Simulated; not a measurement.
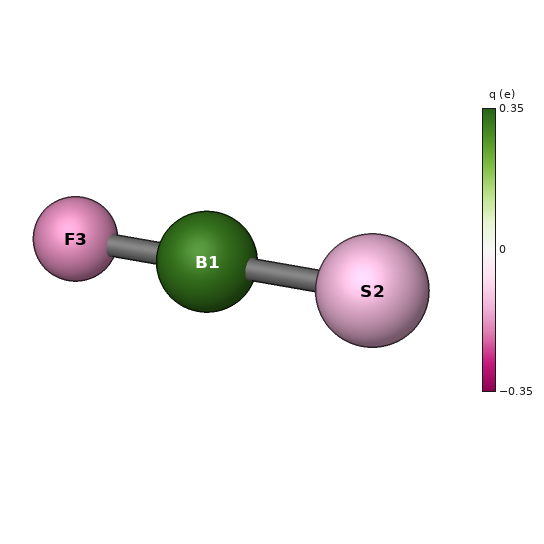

Atoms are coloured by their Mulliken charges. Computed geometry: PBE0-D4/def2-TZVP optimisation. Level of theory: RKS PBE0-D4/def2-TZVP.

Give the Mulliken charges atom by atom.

| atom | value (e) |
| --- | --- |
| B1 | 0.32 |
| S2 | −0.14 |
| F3 | −0.18 |

Mulliken values depend strongly on the basis set and can even reverse the polarity of a bond.

The PBE0-D4/def2-TZVP vibrational analysis behind this (3 atoms in its input) took 6 s (wall time) on 4 threads of Arm Neoverse V2. The host was shared with other jobs. The program was a development build.
